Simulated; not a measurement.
## CuMo2S2: single-point calculation (part 1 of 2)

The run: single-point calculation of CuMo2S2 (P2₁/m, 10 atoms in the cell). Method and program: DFT, r2SCAN, dispersion d3bjatm, plane waves, PAW, spin-polarised.

The structure is a generated one, with these elements put on the sites of a known structure type; it need not be a known phase. Figures and captions count atoms from 1; the log counts them from 0 in places.

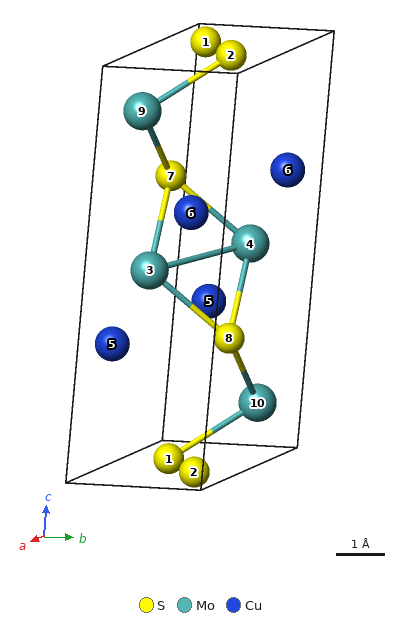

*The structure (ball-and-stick view of the cell of the calculation, seen slightly off an axis; atoms are numbered from 1 in the order of the input).*

**Input file**
```yaml
crystal:
  lattice:
    - [6.217274, 0.0, 0.0]
    - [0.0, 3.039589, 0.0]
    - [-2.379273, 0.0, 8.612651]
  atoms:
    - { symbol: S, position: [0.2783, 0.25, 0.9891], spin: 0.2 }
    - { symbol: S, position: [0.7217, 0.75, 0.0109], spin: 0.2 }
    - { symbol: Mo, position: [0.6645, 0.25, 0.4802], spin: 0.2 }
    - { symbol: Mo, position: [0.3355, 0.75, 0.5198], spin: 0.2 }
    - { symbol: Cu, position: [0.9971, 0.25, 0.3378], spin: 0.2 }
    - { symbol: Cu, position: [0.0029, 0.75, 0.6622], spin: 0.2 }
    - { symbol: S, position: [0.526, 0.25, 0.6933], spin: 0.2 }
    - { symbol: S, position: [0.474, 0.75, 0.3067], spin: 0.2 }
    - { symbol: Mo, position: [0.8943, 0.25, 0.8857], spin: 0.2 }
    - { symbol: Mo, position: [0.1057, 0.75, 0.1143], spin: 0.2 }
  symmetry: { tolerance: 0.0003 }
kpoints:
  mp_grid: { grid: [3, 6, 2], shift: [0, 0, 0] }
magnetization:
  spin_polarized: true
scf:
  occupations: { method: gaussian, width: 0.1198 }
  mixing: { preconditioner: kerker }
hamiltonian:
  pseudopotentials: { kind: paw }
  xc: r2scan
  dispersion: d3bjatm
basis:
  ecutwfc: 500
output:
  forces: true
  stress: true
  eigenvalues: true
  write_density: true
  write_potential: true
  elf: true
  volumetric_format: npy
```

Run on 1 thread of Arm Neoverse V1, 24 GiB of memory available, shared host.

Launch command:
```bash
dft run input.yaml --threads 1 --pin off --max-ram 2560MiB --backend cpu --events-out ev --progress --plain --runs-dir out
```

**Output**
```
Engine: dft, aarch64-unknown-linux-gnu
Pseudopotentials: kind: paw
Pseudopotential: S, paw, valence charge 6, recommended cutoff 500 eV (meta_gga), S.paw
Pseudopotential: Mo, paw, valence charge 14, recommended cutoff 500 eV (meta_gga), Mo.paw
Pseudopotential: Cu, paw, valence charge 19, recommended cutoff 500 eV (meta_gga), Cu.paw
Functional definition: r2SCAN
  parameter k0 = 0.174
  parameter k1 = 0.065
  parameter a1 = 4.9479
  exchange = r2scan_x(k0 = k0, k1 = k1, a1 = a1)
  correlation = r2scan_c
Crystal: 10 atoms, lattice volume = 162.762 Å³
Basis set: ecut = 500 eV, 4151 PW (Γ), exchange–correlation on 192×96×288 points (64 copies of the dense FFT grid, shifted against one another)
Bands: 72, of which v1, the nominal top of the filled ones, is band 59 counted from 1 (58 counted from 0)
Symmetry: 4 space group operations
Space group: P21/m (ITA 11), of the structure as read, at distance tolerance 1.6e-3 Å
Magnetic group: BNS 11.50 (UNI 57), of the structure as read, at distance tolerance 1.6e-3 Å
k-points: 16 of 36
Non-local potential: S, projectors of the file, l = 0: 2, l = 1: 2, l = 2: 2
Non-local potential: Mo, projectors of the file, l = 0: 3, l = 1: 2, l = 2: 2, l = 3: 1
Non-local potential: Cu, projectors of the file, l = 0: 3, l = 1: 2, l = 2: 3, l = 3: 1
PAW form: soft (Blöchl's): semilocal exchange-correlation on the pseudo side does not see the compensation charge
PAW frozen core: S, regenerated for the run's functional (the file was generated under x = pbe(κ = 0.804, μ = 0.2195149727645171), c = pbe(β = 0.06672455060314922))
PAW frozen core: Mo, regenerated for the run's functional (the file was generated under x = pbe(κ = 0.804, μ = 0.2195149727645171), c = pbe(β = 0.06672455060314922))
PAW frozen core: Cu, regenerated for the run's functional (the file was generated under x = pbe(κ = 0.804, μ = 0.2195149727645171), c = pbe(β = 0.06672455060314922))
PAW one-centre angular grid: S, 302 points (default); XC on 160 Gauss nodes
PAW one-centre angular grid: Mo, 590 points (default); XC on 160 Gauss nodes
PAW one-centre angular grid: Cu, 590 points (default); XC on 160 Gauss nodes
Initial density: superposition of atomic densities (chi_scale 0.1, normalization cell, long waves kept (reshape's long-wave potential 0.30 eV rms))
Starting moments: Σ|m| = 2 μB on 10 of 10 sites
Initial wavefunctions: pseudopotential atomic-orbital guess
Functional: x = r2scan, c = r2scan; τ floored in thin density (d = 2e-4 eV/Å³)
spin=Collinear: Kerker preconditioning applied to the charge; magnetization (m = ρ↑ − ρ↓) channel mixes plain (no charge-response kernel on spin).
SCF iter   1: F=—  HF=-36760.266252 eV  |F-HF|=—  |Δ(HF+E_count)|=         —  Δρ=3.79e-2 (↑3.79e-2 ↓3.59e-2)  dr2=1.39e1  dr2_τ=1.25e-1  dr2_m=4.41e-2  M=0.591 μB ∫|m|=0.632 μB  β_m=0.43  ethr=3.10e-3  ⟨swp⟩=5.9  Hψ=8546  notcnv=0
Mixer restart at iter 1: flushing history
SCF iter   2: F=—  HF=-36759.089984 eV  |F-HF|=—  |Δ(HF+E_count)|=    1.18e0  Δρ=2.76e-2 (↑2.76e-2 ↓2.63e-2)  dr2=6.98e0  dr2_τ=2.32e-2  dr2_m=2.13e-2  M=0.421 μB ∫|m|=0.459 μB  β_m=0.45  ethr=3.10e-3  ⟨swp⟩=2.9  Hψ=4325  notcnv=0  defer=188  κ⁻¹=1.0e0(r=1)
SCF iter   3: F=—  HF=-36759.475686 eV  |F-HF|=—  |Δ(HF+E_count)|=   3.86e-1  Δρ=1.04e-2 (↑1.00e-2 ↓1.04e-2)  dr2=1.25e0  dr2_τ=6.25e-3  dr2_m=6.56e-4  M=0.243 μB ∫|m|=0.272 μB  β_m=0.30  ethr=3.10e-3  ⟨swp⟩=2.7  Hψ=4058  notcnv=0  defer=188  κ⁻¹=9.0e-2(r=2)
SCF iter   4: F=—  HF=-36759.764358 eV  |F-HF|=—  |Δ(HF+E_count)|=   2.89e-1  Δρ=6.98e-3 (↑6.63e-3 ↓6.98e-3)  dr2=4.96e-1  dr2_τ=2.21e-3  dr2_m=1.58e-3  M=0.145 μB ∫|m|=0.197 μB  β_m=1.00  ethr=1.06e-3  ⟨swp⟩=2.3  Hψ=3798  notcnv=0  defer=163  κ⁻¹=6.3e-3(r=3)
SCF iter   5: F=—  HF=-36759.733673 eV  |F-HF|=—  |Δ(HF+E_count)|=   3.07e-2  Δρ=3.72e-3 (↑3.72e-3 ↓3.65e-3)  dr2=1.64e-1  dr2_τ=4.29e-4  dr2_m=1.46e-4  M=0.090 μB ∫|m|=0.117 μB  β_m=0.44  ethr=4.21e-4  ⟨swp⟩=2.1  Hψ=3319  notcnv=0  defer=163  κ⁻¹=4.6e-3(r=4)
SCF iter   6: F=—  HF=-36759.714047 eV  |F-HF|=—  |Δ(HF+E_count)|=         —  Δρ=2.58e-3 (↑2.58e-3 ↓2.56e-3)  dr2=7.24e-2  dr2_τ=3.84e-4  dr2_m=2.78e-4  M=0.047 μB ∫|m|=0.065 μB  β_m=0.54  ethr=1.39e-4  ⟨swp⟩=1.4  Hψ=2581  notcnv=0  defer=156
Mixer restart at iter 6: flushing history
SCF iter   7: F=—  HF=-36759.725620 eV  |F-HF|=—  |Δ(HF+E_count)|=   1.16e-2  Δρ=1.90e-3 (↑1.90e-3 ↓1.85e-3)  dr2=5.19e-2  dr2_τ=1.81e-4  dr2_m=1.39e-4  M=0.035 μB ∫|m|=0.050 μB  β_m=0.33  ethr=6.14e-5  ⟨swp⟩=1.0  Hψ=2348  notcnv=0  defer=156  κ⁻¹=1.0e0(r=1)
SCF iter   8: F=—  HF=-36759.734074 eV  |F-HF|=—  |Δ(HF+E_count)|=   8.45e-3  Δρ=1.07e-3 (↑1.07e-3 ↓1.04e-3)  dr2=1.82e-2  dr2_τ=4.26e-5  dr2_m=6.33e-5  M=-0.002 μB ∫|m|=0.012 μB  β_m=0.38  ethr=4.40e-5  ⟨swp⟩=2.0  Hψ=3076  notcnv=0  defer=164  κ⁻¹=3.7e-2(r=2)
SCF iter   9: F=—  HF=-36759.732048 eV  |F-HF|=—  |Δ(HF+E_count)|=   2.03e-3  Δρ=8.37e-4 (↑7.94e-4 ↓8.37e-4)  dr2=1.00e-2  dr2_τ=4.07e-5  dr2_m=7.53e-5  M=-0.008 μB ∫|m|=0.015 μB  β_m=0.33  ethr=1.54e-5  ⟨swp⟩=1.0  Hψ=2359  notcnv=0  defer=164  κ⁻¹=6.4e-3(r=3)
SCF iter  10: F=—  HF=-36759.736959 eV  |F-HF|=—  |Δ(HF+E_count)|=   4.91e-3  Δρ=9.17e-4 (↑9.17e-4 ↓8.39e-4)  dr2=4.81e-3  dr2_τ=2.76e-5  dr2_m=1.60e-5  M=0.001 μB ∫|m|=0.003 μB  β_m=0.30  ethr=8.48e-6  ⟨swp⟩=2.0  Hψ=3350  notcnv=0  defer=162  κ⁻¹=3.2e-4(r=4)
SCF iter  11: F=—  HF=-36759.736565 eV  |F-HF|=—  |Δ(HF+E_count)|=   3.94e-4  Δρ=5.58e-4 (↑5.58e-4 ↓5.12e-4)  dr2=1.77e-3  dr2_τ=9.40e-6  dr2_m=7.12e-6  M=-0.003 μB ∫|m|=0.006 μB  β_m=0.61  ethr=4.07e-6  ⟨swp⟩=1.0  Hψ=2304  notcnv=0  defer=162  κ⁻¹=2.9e-4(r=5)
SCF iter  12: F=—  HF=-36759.736377 eV  |F-HF|=—  |Δ(HF+E_count)|=   1.88e-4  Δρ=1.36e-4 (↑1.28e-4 ↓1.36e-4)  dr2=1.12e-4  dr2_τ=1.42e-6  dr2_m=1.17e-6  M=-0.003 μB ∫|m|=0.004 μB  β_m=0.49  ethr=1.50e-6  ⟨swp⟩=1.3  Hψ=2343  notcnv=0  defer=162  κ⁻¹=2.8e-4(r=6)
SCF iter  13: F=—  HF=-36759.736416 eV  |F-HF|=—  |Δ(HF+E_count)|=   3.91e-5  Δρ=8.24e-5 (↑7.54e-5 ↓8.24e-5)  dr2=2.89e-5  dr2_τ=3.83e-7  dr2_m=7.50e-7  M=-0.002 μB ∫|m|=0.003 μB  β_m=0.30  ethr=9.48e-8  ⟨swp⟩=2.0  Hψ=2973  notcnv=0  defer=162  κ⁻¹=1.0e-4(r=7)
SCF iter  14: F=—  HF=-36759.736462 eV  |F-HF|=—  |Δ(HF+E_count)|=   4.56e-5  Δρ=3.63e-5 (↑2.70e-5 ↓3.63e-5)  dr2=6.48e-6  dr2_τ=5.45e-8  dr2_m=2.03e-7  M=-0.001 μB ∫|m|=0.001 μB  β_m=0.30  ethr=2.45e-8  ⟨swp⟩=2.0  Hψ=4208  notcnv=0  defer=162  κ⁻¹=8.8e-6(r=8)
SCF iter  15: F=—  HF=-36759.736462 eV  |F-HF|=—  |Δ(HF+E_count)|=   8.60e-8  Δρ=2.36e-5 (↑2.36e-5 ↓2.20e-5)  dr2=2.35e-6  dr2_τ=4.98e-8  dr2_m=1.19e-7  M=-0.001 μB ∫|m|=0.001 μB  β_m=0.71  ethr=5.49e-9  ⟨swp⟩=2.0  Hψ=3041  notcnv=0  defer=163  κ⁻¹=9.7e-6(r=8)
SCF iter  16: F=—  HF=-36759.736465 eV  |F-HF|=—  |Δ(HF+E_count)|=   3.10e-6  Δρ=8.06e-6 (↑8.06e-6 ↓7.90e-6)  dr2=5.38e-7  dr2_τ=2.71e-9  dr2_m=5.54e-9  M=-0.000 μB ∫|m|=0.001 μB  β_m=0.89  ethr=1.99e-9  ⟨swp⟩=2.0  Hψ=4074  notcnv=0  defer=162  κ⁻¹=2.8e-6(r=8)
SCF iter  17: F=—  HF=-36759.736465 eV  |F-HF|=—  |Δ(HF+E_count)|=   1.58e-7  Δρ=5.80e-6 (↑5.80e-6 ↓5.60e-6)  dr2=3.10e-7  dr2_τ=1.66e-9  dr2_m=1.16e-9  M=-0.000 μB ∫|m|=0.000 μB  β_m=0.31  ethr=4.56e-10  ⟨swp⟩=2.0  Hψ=3083  notcnv=0  defer=162  κ⁻¹=2.9e-6(r=8)
SCF iter  18: F=—  HF=-36759.736465 eV  |F-HF|=—  |Δ(HF+E_count)|=   1.11e-7  Δρ=5.93e-6 (↑4.18e-6 ↓5.93e-6)  dr2=1.29e-7  dr2_τ=4.70e-10  dr2_m=6.30e-9  M=-0.000 μB ∫|m|=0.000 μB  β_m=0.39  ethr=2.63e-10  ⟨swp⟩=2.0  Hψ=3242  notcnv=0  defer=162  κ⁻¹=3.0e-6(r=8)
SCF iter  19: F=—  HF=-36759.736465 eV  |F-HF|=—  |Δ(HF+E_count)|=   4.84e-8  Δρ=4.37e-6 (↑3.19e-6 ↓4.37e-6)  dr2=7.69e-8  dr2_τ=1.86e-10  dr2_m=2.10e-9  M=0.000 μB ∫|m|=0.000 μB  β_m=0.30  ethr=1.09e-10  ⟨swp⟩=1.0  Hψ=2305  notcnv=0  defer=162  κ⁻¹=4.4e-6(r=8)
SCF iter  20: F=—  HF=-36759.736465 eV  |F-HF|=—  |Δ(HF+E_count)|=   4.58e-9  Δρ=1.41e-6 (↑9.34e-7 ↓1.41e-6)  dr2=5.52e-9  dr2_τ=3.24e-11  dr2_m=6.24e-10  M=0.000 μB ∫|m|=0.000 μB  β_m=0.30  ethr=6.52e-11  ⟨swp⟩=2.1  Hψ=3128  notcnv=0  defer=162  κ⁻¹=5.9e-6(r=8)
SCF iter  21: F=—  HF=-36759.736465 eV  |F-HF|=—  |Δ(HF+E_count)|=   4.26e-9  Δρ=8.48e-7 (↑7.31e-7 ↓8.48e-7)  dr2=5.21e-9  dr2_τ=2.55e-11  dr2_m=1.49e-10  M=0.000 μB ∫|m|=0.000 μB  β_m=0.69  ethr=4.68e-12  ⟨swp⟩=12.3  Hψ=14317  notcnv=0  κ⁻¹=1.1e-5(r=8)
SCF iter  22: F=-36759.736465 eV  HF=-36759.736465 eV  |F-HF|=9.46e-10  |Δ(HF+E_count)|=  9.68e-10  Δρ=4.83e-7 (↑4.83e-7 ↓4.68e-7)  dr2=2.02e-9  dr2_τ=1.60e-11  dr2_m=1.37e-11  M=0.000 μB ∫|m|=0.000 μB  ethr=4.42e-12  ⟨swp⟩=6.1  Hψ=10876  notcnv=0
SCF 1 converged in 22 iterations: F = -36759.736465 eV  dr2 = 2.02e-9
  greatest PAW one-centre occupation: 1.000 electrons in one spin orbital (limit 2), on the Cu atom at site 5 (counted from 0), in its partial waves of l = 0
```

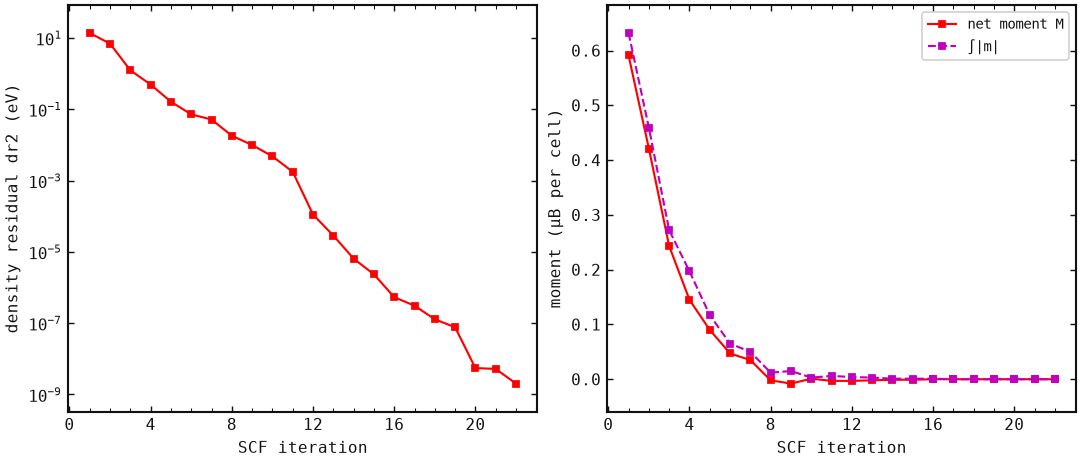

*Convergence of the self-consistent field: density residual dr2 and magnetic moment against the SCF iteration.*

The residual falls at every step. The net moment goes from 0.6 to 0.0 μB per cell, and ∫|m| falls to zero.

```
WARN: the starting moments were not kept: the SCF closed with an absolute magnetisation of 2.9e-5 μB, where they sum to 2 μB in size (10 sites). That is at most 0.1 of that sum. Measured as dr2_m measures the in/out step, that magnetisation stands 8.0e-11 eV from none, at or under the dr2_threshold of 1.0e-7 eV: it is no larger than a step whose dr2_m would equal this threshold. The system may hold no moment; this SCF shows only that its start led to no more than that. To try another start: raise the starting moments (crystal.atoms[].spin, magnetization.per_species, magnetization.initial_magnetization, or on a non-collinear deck that types none of these the spinor_matrix: blocks that start its atoms; where the total moment is fixed, keep their sum and leave initial_magnetization as it is; typed ones take the place of any that the run laid by itself, positive ones on a crystal's lanthanoids without a Hubbard term where scf.initial_density.shell_occupations: [] is typed) or, if the notice of its spin-set hold's release reads "site moments contracting" or "site moments show no strong build", lengthen the hold (scf.mixing.spin_hold: { on: { confirm: 4 } }). Each may lead to a state that holds a moment. A second SCF, from the converged charge density, with the starting moments and any scf.initial_density.shell_occupations laid on it anew, would have followed, and was not run: the deck does not ask for one (magnetization.retry_lost_moments is false, the default). To let it run, set magnetization.retry_lost_moments: true and run the deck again, where that key's refused combinations let it; where memory then withholds it, that run's warning says so.
this state was not tested for a lower state beside it, because the mixer in use, unlike msr1, does not test its closes by its own steps (another_mixer; see scf.mixing.algorithm and scf.lower_state_search)
SCF converged after 22 iterations
Magnetization: 0.0000 μB (59.0000 up, 59.0000 down)
Absolute magnetization: 0.0000 μB (∫|ρ↑−ρ↓|, with the PAW one-centre terms)
Spin contamination: 0.0000 ħ² per cell (⟨S²⟩ above its minimum at these occupations)
Per-site moments (μB) at R_I (Å): [(7.741284597488069e-8, 0.9543041550916198), (7.741284595695739e-8, 0.9543041550916198), (5.894039288826272e-6, 0.93502376480352), (5.894039288875292e-6, 0.93502376480352), (3.717422818746893e-7, 1.114226379543489), (3.7174228193560494e-7, 1.1142263795434892), (-4.521656452675317e-7, 0.93502376480352), (-4.5216564531074916e-7, 0.93502376480352), (-1.47507334941445e-7, 0.9543041550916198), (-1.4750733500661111e-7, 0.9543041550916198)]
Free energy (F): -36759.736465 eV
Harris-Foulkes:  -36759.736465 eV  (|F-HF|=9.46e-10)
Internal energy: -36759.698689 eV  (E = F + TS)
E sigma→0 (E₀):  -36759.717577 eV
Entropy (-TS):   -0.037776 eV (-3.778 meV/atom)
Fermi energy:    13.910976 eV
--- Per-component energies (eV) ---
  E_band       = -1415.902389
  E_kinetic    = 2812.197410
  E_local      = -17333.874121  (includes V_loc(G=0)·N_el)
  E_nonlocal   = 1479.296165
  E_hartree    = 7384.918292
  E_xc         = -1252.791975
  E_vxc        = -1658.874593  (∫ρ·V_xc dr)
  E_paw        = -18668.063581  (= ΣΔE_a)
  E_vpaw       = -1588.503620  (= ΣTr[D̂ρ^β])
  E_aug_tail   = 0.000310  (compensation charges beyond the density's cutoff)
  E_vtau       = 104.019005  (kinetic-family band-sum trace: ∫τ·v_τ [+ j·A + Jᵃ·Aᵃ] dr)
  E_ewald      = -11177.556310
  E_disp       = -1.898782  (pairwise vdW)
  E_core_change = -1.926098  (= ΣΔE_core)
  E_smearing   = -0.037776  (= −TS)
  E_closure    = -0.000000  (closes the sum)
  Σ components = -36759.736465   (vs F -36759.736465, Δ=0.00e0)
--- Forces (eV/Å), atoms counted from 1 ---
  atom   1  S      0.41193098     0.00000000    -0.36863060
  atom   2  S     -0.41193098    -0.00000000     0.36863060
  atom   3  Mo     1.79846500     0.00000000     0.87648290
  atom   4  Mo    -1.79846500    -0.00000000    -0.87648290
  atom   5  Cu     0.20740256     0.00000000     0.59924651
  atom   6  Cu    -0.20740256    -0.00000000    -0.59924651
  atom   7  S     -0.21735774     0.00000000     1.00383100
  atom   8  S      0.21735774    -0.00000000    -1.00383100
  atom   9  Mo    -0.74630846    -0.00000000    -0.90681970
  atom  10  Mo     0.74630846     0.00000000     0.90681970
  max |Σ_I F_I| component: 1.11e-16 eV/Å
--- Stress (GPa, compression-positive) ---
        7.412897      -0.000000       0.243896
       -0.000000      11.928711      -0.000000
        0.243896      -0.000000       3.824548
  P = ⅓ Tr σ = 7.7221 GPa (77.221 kbar)
--- Band table (eV; the first three rows and the last of 32) ---
```

Cost: the run behind this (10 atoms in its input) took 2.3 min (wall time) on one thread of Arm Neoverse V1. The machine was shared with other jobs. The program was a development build.
